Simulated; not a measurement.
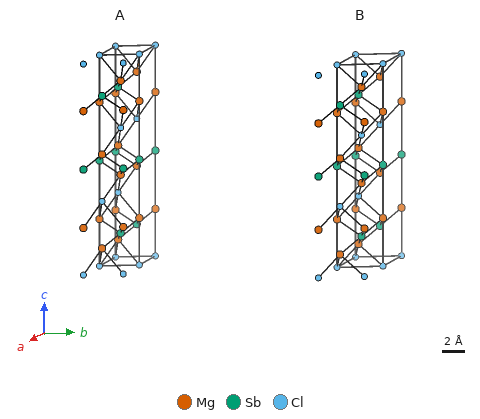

Two geometries of crystalline Mg₂SbCl (a generated structure, set up in R-3m) (coarse preliminary run), drawn at one scale. One is the start of a relaxation, the other its converged end. A ball-and-stick model of the conventional cell (3 times the calculation's cell), repeated 2 × 1 × 1 with one cell outlined, seen slightly off an axis. Lengths and directions refer to the drawn axes.

Computed with DFT PBE, scalar-relativistic, plane waves, PAW. (plane-wave cutoff 420 eV; k-point mesh 6 × 6 × 6; occupations gaussian; smearing width 0.1 eV; no spin polarisation; cell and atoms relaxed; force threshold 0.05 eV/Å; at most 80 steps)

Which of the two is the end point?

Structure B is the relaxed one. Over 6 accepted moves (8 points after the start) the energy falls by 780 meV per atom. Largest force component: 4.3 eV/Å at the start, 0.004 eV/Å at the end. Pressure: 28.80 GPa at the start and −0.04 GPa at the end. At 2 points the geometry stayed and the basis and grid were re-selected for the new cell (energy shift of 4.6 meV per atom at most each time). The largest moves relative to the cell, 0.28 Å, are those of Mg atoms. Cl and Sb stay in place. The volume changes by +27.9 %, with a = b 3.718 → 4.292 Å (+15.4 %), c 20.162 → 19.359 Å (−4.0 %). Some distances before and after: Mg–Sb 2.427 → 2.830 Å, Cl–Mg 3.094 → 3.098 Å. The space group stays R-3m (No. 166). Cost: 77 s on 1 thread of Arm Neoverse N1, on a shared host, peak memory 0.4 GiB.
